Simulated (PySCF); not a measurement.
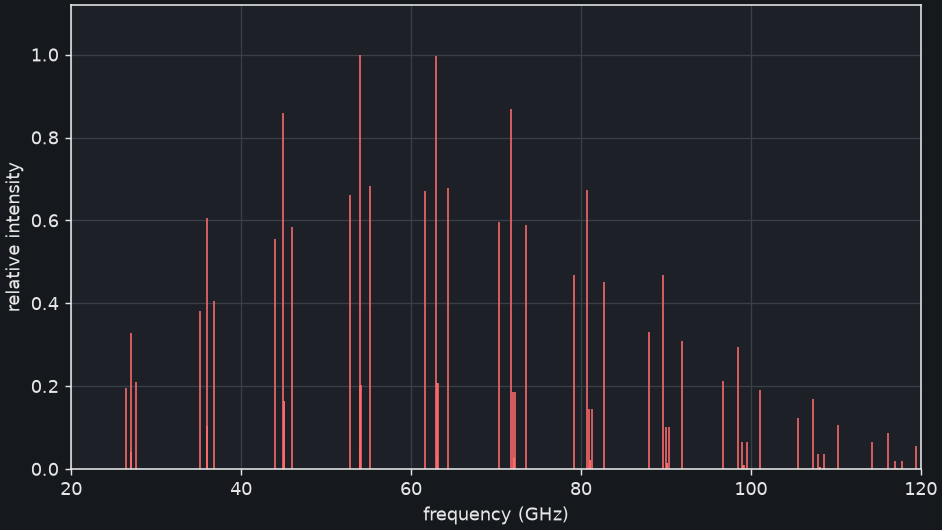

Simulated rotational absorption lines between 20 and 120 GHz at 6 K: rigid rotor with the equilibrium constants and dipole of one optimised conformer (PBE0-D3(BJ)/def2-SVP, PySCF), commonest isotopes; no centrifugal distortion, hyperfine structure, internal rotation or nuclear-spin weights; lines within 1 MHz of each other are summed.

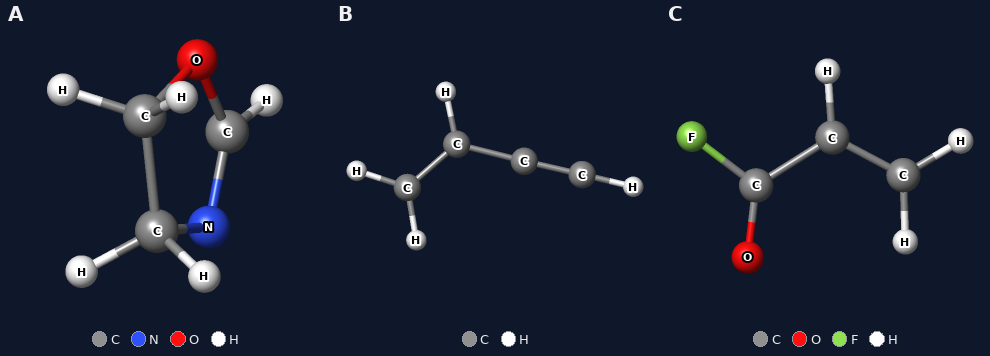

### Which molecule gives this spectrum? The candidates are drawn in the second picture.

Structure B, C₄H₄ (1-buten-3-yne), SMILES C#CC=C. Rotational constants A, B, C = 50.96, 4.701, 4.304 GHz, |μa|, |μb|, |μc| = 0.39, 0.01, 0.00 D.

Note: coarse grid, loose stop and no frequency check, small forces are noise and the end may be a saddle.

Run times: 3 timed runs behind this (PBE0-D3(BJ)/def2-SVP geometry optimisation; inputs of 8 to 10 atoms) took 4.7 to 17 s of wall time each, on one thread (processor not recorded).
